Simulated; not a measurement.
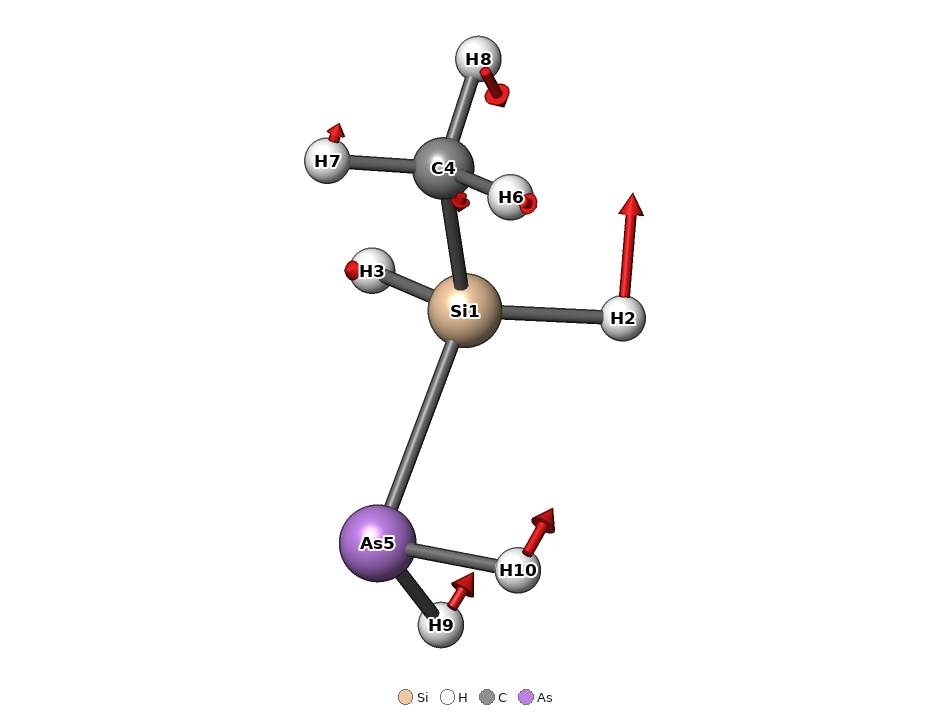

The arrows show one normal mode. Harmonic vibrations computed with RKS PBE0-D4/def2-TZVP at a stationary point of the same level.

### What kind of motion is it?

Mostly angle bending.

### At what wavenumber does it lie?

686 cm⁻¹; it is mode 8 of 24 counted from the lowest.

Run time: the PBE0-D4/def2-TZVP vibrational analysis behind this (10 atoms in its input) needed 58 s of wall time on 8 threads of Arm Neoverse V2. The host was shared, so the time is rough. The program was a development build.
